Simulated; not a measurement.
**Al: single-point calculation**

Al (Fm-3m, 3 atoms in the cell), computed with DFT, PBE, plane waves, PAW, no spin polarisation.

The structure was made by a generator, so it may or may not be a known phase. Figures and captions count atoms from 1; the log counts them from 0 in places.

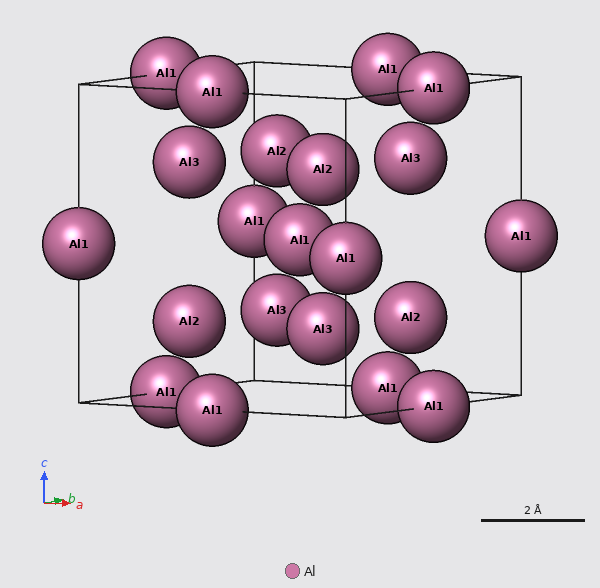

Fig. 1: The structure (spheres-only view of the cell 4 times as large as that of the calculation, set on its symmetry axes, seen at an oblique angle; atoms are numbered from 1 in the order of the input). An atom can appear more than once, as a periodic image.

Results in brief

- outcome: converged
- space group (tolerance 0.01 Å): Fm-3m (225)
- electrons treated: 9
- free energy: −1611.9811 eV
- Fermi energy: 5.960 eV
- gap on the k-point mesh: none (metallic)
- pressure: −0.04 GPa
- largest force (length of the vector): under 0.001 eV/Å
- hardware: 1 thread of Intel Xeon @ 2.50GHz (Skylake/Cascade Lake), 189 GiB of memory available, shared host
- wall time: 5.4 s
- peak memory: 0.36 GiB

Remarks

Settings chosen away from the usual ones: scf.lower_state_search set to off.

The input
```yaml
crystal:
  lattice:
    - [0.0, 3.1067620997, 3.1067620997]
    - [3.1067620997, 0.0, 3.1067620997]
    - [3.1067620997, 3.1067620997, 0.0]
  atoms:
    - { symbol: Al, position: [0.5, 0.5, 0.5] }
    - { symbol: Al, position: [0.25, 0.25, 0.25] }
    - { symbol: Al, position: [0.75, 0.75, 0.75] }
basis:
  ecutwfc: 420
kpoints:
  mp_grid: { grid: [14, 14, 14] }
hamiltonian:
  xc: pbe
scf:
  occupations: { method: gaussian, width: 0.1 }
  lower_state_search: "off"
output:
  forces: true
  eigenvalues: true
  stress: true
```

Launch command:
```bash
dft run input.yaml --threads 1 --pin off --max-ram 2560MiB --backend cpu --events-out ev --progress --plain --runs-dir out
```

Log
```
Engine: dft, x86_64-unknown-linux-gnu
Pseudopotentials: kind: paw
Pseudopotential: Al, paw, valence charge 3, recommended cutoff 420 eV (normal), Al.paw
Functional definition: PBE
  parameter kappa = 0.804
  parameter beta = 0.06672455060314922
  exchange = pbe_x(kappa = kappa, mu = beta*pi^2/3)
  correlation = pbe_c(beta = beta)
Crystal: 3 atoms, lattice volume = 59.973 Å³
Basis set: ecut = 420 eV, 1211 PW (Γ), exchange–correlation on 60×60×60 points (8 copies of the dense FFT grid, shifted against one another)
Bands: 9, of which v1, the nominal top of the filled ones, is band 5 counted from 1 (4 counted from 0)
Symmetry: 48 space group operations
Space group: Fm-3m (ITA 225), of the structure as read, at distance tolerance 3.9e-5 Å
k-points: 104 of 2744
Non-local potential: Al, projectors of the file, l = 0: 2, l = 1: 2, l = 2: 1
PAW form: soft (Blöchl's): semilocal exchange-correlation on the pseudo side does not see the compensation charge
PAW one-centre angular grid: Al, 110 points (default); XC on 64 Gauss nodes
Initial density: superposition of atomic densities (neutral atoms: chi_scale 0, normalization atom), corrected by the library's trained network
Initial wavefunctions: pseudopotential atomic-orbital guess
Functional: x = pbe(κ = 0.804, μ = 0.2195149727645171), c = pbe(β = 0.06672455060314922)
SCF iter   1: F=—  HF=-1611.981305 eV  |F-HF|=—  |Δ(HF+E_count)|=         —  Δρ=1.59e-3  dr2=2.39e-3  ethr=1.77e-3  ⟨swp⟩=5.5  Hψ=7388  notcnv=0
preconditioner: auto → none  [metal: Δε(μ)=0.012 eV  Ē_g=7.224 eV  σ=0.100 eV  W_gap=0.07  n_scr=8 (ndim 8)  ℏωp=14.4 eV  f_vac=0.000  D(μ)=1.05/eV (n_scr^D=8)  sad-step TF]
SCF iter   2: F=—  HF=-1611.981264 eV  |F-HF|=—  |Δ(HF+E_count)|=   4.12e-5  Δρ=9.17e-4  dr2=8.26e-4  ethr=2.65e-5  ⟨swp⟩=1.5  Hψ=1899  notcnv=0
SCF iter   3: F=—  HF=-1611.981144 eV  |F-HF|=—  |Δ(HF+E_count)|=   1.20e-4  Δρ=6.18e-5  dr2=1.78e-6  ethr=9.18e-6  ⟨swp⟩=2.5  Hψ=1417  notcnv=0
SCF iter   4: F=—  HF=-1611.981142 eV  |F-HF|=—  |Δ(HF+E_count)|=   1.89e-6  Δρ=8.33e-6  dr2=9.61e-8  ethr=1.98e-8  ⟨swp⟩=2.2  Hψ=1350  notcnv=0
iter 5 did not close the SCF: its close was put off for the readings that it lacked (scf_convergence_deferred on its scf_iter line)
SCF iter   5: F=-1611.981142 eV  HF=-1611.981142 eV  |F-HF|=2.36e-9  |Δ(HF+E_count)|=   2.09e-8  Δρ=2.13e-6  dr2=2.72e-9  ethr=1.07e-9  ⟨swp⟩=2.2  Hψ=1382  notcnv=0
SCF iter   6: F=-1611.981142 eV  HF=-1611.981142 eV  |F-HF|=1.21e-10  |Δ(HF+E_count)|=   2.84e-9  Δρ=2.57e-7  dr2=5.44e-11  ethr=3.02e-11  ⟨swp⟩=2.1  Hψ=3319  notcnv=0
SCF 1 converged in 6 iterations: F = -1611.981142 eV  dr2 = 5.44e-11
  greatest PAW one-centre occupation: 0.464 electrons in one spin orbital (limit 2), on the Al atom at site 2 (counted from 0), in its partial waves of l = 0
SCF converged after 6 iterations
Free energy (F): -1611.981142 eV
Harris-Foulkes:  -1611.981142 eV  (|F-HF|=1.21e-10)
Internal energy: -1611.975850 eV  (E = F + TS)
E sigma→0 (E₀):  -1611.978496 eV
Entropy (-TS):   -0.005292 eV (-1.764 meV/atom)
Fermi energy:    5.960446 eV
--- Per-component energies (eV) ---
  E_band       = 16.193869
  E_kinetic    = 65.001068
  E_local      = 5.697582  (includes V_loc(G=0)·N_el)
  E_nonlocal   = 31.891608
  E_hartree    = 4.480658
  E_xc         = -117.181930
  E_vxc        = -84.163134  (∫ρ·V_xc dr)
  E_paw        = -1402.242555  (= ΣΔE_a)
  E_vpaw       = -11.194584  (= ΣTr[D̂ρ^β])
  E_aug_tail   = -0.000006  (compensation charges beyond the density's cutoff)
  E_ewald      = -199.622275
  E_smearing   = -0.005292  (= −TS)
  E_closure    = 0.000000  (closes the sum)
  Σ components = -1611.981142   (vs F -1611.981142, Δ=0.00e0)
--- Forces (eV/Å), atoms counted from 1 ---
  atom   1  Al     0.00000000    -0.00000000    -0.00000000
  atom   2  Al     0.00000000     0.00000000    -0.00000000
  atom   3  Al     0.00000000     0.00000000     0.00000000
  max |Σ_I F_I| component: 6.94e-18 eV/Å
--- Stress (GPa, compression-positive) ---
       -0.041773      -0.000000       0.000000
       -0.000000      -0.041773       0.000000
        0.000000       0.000000      -0.041773
  P = ⅓ Tr σ = -0.0418 GPa (-0.418 kbar)
--- Band table (eV; the first three rows and the last of 104) ---
  k-point 0: bands = ["-4.0813", "6.1203", "6.1203", "6.1203", "6.5750", "6.5750", "6.5750", "7.5364", "9.8583"]
  k-point 1: bands = ["-4.0248", "5.1729", "5.8834", "5.8834", "6.8058", "6.8451", "6.8451", "8.0875", "10.1505"]
  k-point 2: bands = ["-3.8556", "3.9413", "5.5698", "5.5698", "6.6578", "7.1919", "7.1919", "8.9638", "9.6724"]
  k-point 103: bands = ["-0.1597", "0.0804", "0.6079", "2.1354", "6.7273", "8.1846", "8.3125", "9.7939", "12.5772"]
```

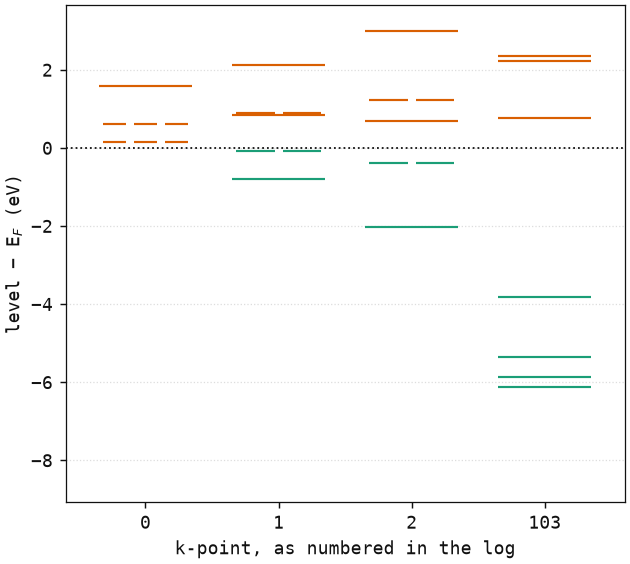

Fig. 2: Kohn–Sham levels near the Fermi level (dotted) at the few k-points that the log prints; levels within 0.02 eV of each other stand side by side. The system is metallic on the full mesh.
